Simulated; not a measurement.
Run report: NdB, single-point calculation (part 1 of 2)

System: NdB (Fm-3m, 4 atoms in the cell).
Method: DFT r2SCAN, scalar-relativistic, plane waves, PAW.

The structure was built on a prototype by a generator; it need not be a known phase. The run did not end well. It belongs to a series of runs on one base structure; here: antiferromagnetic, doubled cell, propagation vector (0, 0, 1/2). Figures and captions count atoms from 1; the log counts them from 0 in places.

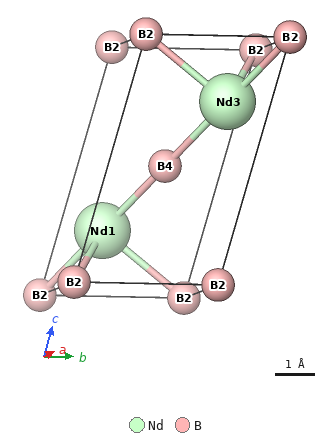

**Figure 1.** The input geometry (ball-and-stick view of the reduced cell, seen at an oblique angle; atoms are numbered from 1 in the order of the input). An atom can appear more than once, as a periodic image. Near neighbours in the periodic cell (some may lie outside the picture): Nd has 6 B at 2.78 Å; B has 6 Nd at 2.78 Å.

Input file
```yaml
crystal:
  lattice:
    - [0.0, 2.7848097468, 2.7848097468]
    - [2.7848097468, 0.0, 2.7848097468]
    - [5.5696194936, 5.5696194936, 0.0]
  atoms:
    - { symbol: Nd, position: [0.5, 0.5, 0.25], spin: 3.0 }
    - { symbol: B, position: [0.0, 0.0, 0.0] }
    - { symbol: Nd, position: [0.5, 0.5, 0.75], spin: -3.0 }
    - { symbol: B, position: [0.0, 0.0, 0.5] }
basis:
  ecutwfc: 500
  ecutrho_ratio: 4
kpoints:
  mp_grid: { grid: [10, 10, 5] }
hamiltonian:
  xc: r2scan
scf:
  occupations: { method: gaussian, width: 0.05 }
output:
  forces: true
  stress: true
  eigenvalues: true
  populations: true
  write_density: true
  write_potential: true
  elf: true
  volumetric_format: npy
magnetization:
  spin_polarized: true
```

Command:
```bash
dft run input.yaml --threads 2 --pin off --max-ram 2662MiB --backend cpu --events-out ev --progress --plain --runs-dir out
```

The program's output
```
Warning: where an SCF of this run starts from atoms to list the orders of its open shells, Nd (site 0, from 0) starts with 3.13 μB on its 4f shell, in the place of the 3.00 μB that the deck gives it: an open f shell starts with all that it can hold by Hund's first rule. To start from spheres of the given moment, type scf.initial_density.shell_occupations: []
Warning: where an SCF of this run starts from atoms to list the orders of its open shells, Nd (site 2, from 0) starts with -3.13 μB on its 4f shell, in the place of the -3.00 μB that the deck gives it: an open f shell starts with all that it can hold by Hund's first rule. To start from spheres of the given moment, type scf.initial_density.shell_occupations: []
Nd: projections on atomic orbitals take those of the free atom [Kr 4d10] 4f4 5s2 5p6 5d0 6s2, of charge +0.00 (hamiltonian.pseudopotentials.projection_atoms); the dataset's partial waves leave at most 1.1e-3 of an orbital's norm unspanned inside its sphere
band count auto-derived: 33 (N_el = 34.0; filled up to band 17; 24 by the electrons, moments and atoms)
Engine: dft, aarch64-unknown-linux-gnu
Pseudopotentials: kind: paw
Pseudopotential: Nd, paw, valence charge 14, recommended cutoff 500 eV (meta_gga), Nd.paw
Pseudopotential: B, paw, valence charge 3, recommended cutoff 500 eV (meta_gga), B.paw
Functional definition: r2SCAN
  parameter k0 = 0.174
  parameter k1 = 0.065
  parameter a1 = 4.9479
  exchange = r2scan_x(k0 = k0, k1 = k1, a1 = a1)
  correlation = r2scan_c
Crystal: 4 atoms, lattice volume = 86.387 Å³
Basis set: ecut = 500 eV, 2171 PW (Γ), exchange–correlation on 120×120×240 points (64 copies of the dense FFT grid, shifted against one another)
Bands: 33, of which v1, the nominal top of the filled ones, is band 17 counted from 1 (16 counted from 0)
Symmetry: 12 space group operations
Space group: R-3m (ITA 166), of the structure as read, at distance tolerance 4.4e-5 Å
Magnetic group: BNS 166.102 (UNI 1332), of the structure as read, at distance tolerance 4.4e-5 Å
k-points: 58 of 500
Non-local potential: Nd, projectors of the file, l = 0: 3, l = 1: 2, l = 2: 2, l = 3: 3
Non-local potential: B, projectors of the file, l = 0: 2, l = 1: 2, l = 2: 1
PAW form: soft (Blöchl's): semilocal exchange-correlation on the pseudo side does not see the compensation charge
PAW frozen core: Nd, regenerated for the run's functional (the file was generated under x = pbe(κ = 0.804, μ = 0.2195149727645171), c = pbe(β = 0.06672455060314922))
PAW frozen core: B, regenerated for the run's functional (the file was generated under x = pbe(κ = 0.804, μ = 0.2195149727645171), c = pbe(β = 0.06672455060314922))
PAW one-centre angular grid: Nd, 2702 points (default); XC on 224 Gauss nodes
PAW one-centre angular grid: B, 302 points (default); XC on 160 Gauss nodes
Initial density: superposition of atomic densities (chi_scale 0.1, normalization cell, long waves kept (reshape's long-wave potential 0.00 eV rms))
Starting moments: Σ|m| = 6 μB on 2 of 4 sites
Starting magnetic order: antiferromagnet; a translation exchanges its spin sublattices: spin-degenerate at every k-point
Initial wavefunctions: pseudopotential atomic-orbital guess
Functional: x = r2scan, c = r2scan; τ floored in thin density (d = 2e-4 eV/Å³)
```

Cost: the r2SCAN single point behind this (4 atoms in its input) was stopped at its time limit after 5.8 min of wall time on 2 threads of Arm Neoverse V2, with a peak memory of 2.2 GiB. The host was shared, and the program was a development build.
